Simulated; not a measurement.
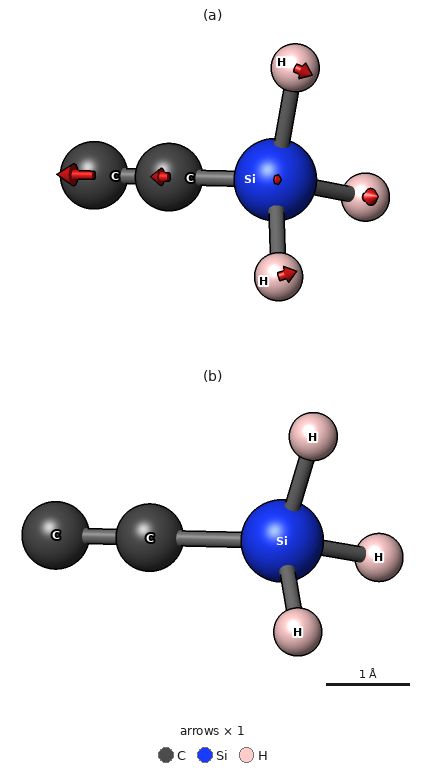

The structure of C2H3Si (charge −1) before (top) and after (bottom) a relaxation, at one scale. The red arrows give the displacements, at their true length.

A ball-and-stick model, seen from a free direction.

Method: RKS PBE-D4/def2-SVPD.

Input file:
```yaml
crystal:
  periodic: [false, false, false]
  atoms:
    - {symbol: C, position_ang: [0.885316, -1.637938, 0.863909]}
    - {symbol: C, position_ang: [0.449520, -0.831757, 0.438654]}
    - {symbol: Si, position_ang: [-0.169185, 0.312995, -0.165097]}
    - {symbol: H, position_ang: [-1.446373, -0.147264, -0.937460]}
    - {symbol: H, position_ang: [0.841921, 0.974958, -1.154599]}
    - {symbol: H, position_ang: [-0.561200, 1.329006, 0.954592]}
basis:
  gaussian: {orbitals: def2-SVPD}
total_charge: -1
hamiltonian: {xc: pbe, dispersion: d4}
relax: {f_tol: 0.03, max_steps: 250}
```

Launched with:
```bash
dft run in.yaml --threads 2 --pin off --events-out ev --progress --plain --max-ram 4352MiB
```

> Summarise the run.

Over 6 geometry steps the energy falls by 7.585 eV. Largest force component: 36 eV/Å at the start, 0.01 eV/Å at the end. The atom that moves furthest after the best rigid fit is C1 (0.52 Å). By element the largest moves are C 0.52 Å, H 0.25 Å, Si 0.09 Å. Some distances before and after: C1–Si3 2.445 → 3.056 Å, C2–Si3 1.434 → 1.788 Å, C1–C2 1.010 → 1.268 Å, Si3–H4 1.562 → 1.524 Å. Among the angles between lasting bonds that change: H4–Si3–H5 109.9° → 103.4°, C2–Si3–H4 109.0° → 115.0°. Cost: 6.5 s on 2 threads of Arm Neoverse V2, on a shared host.
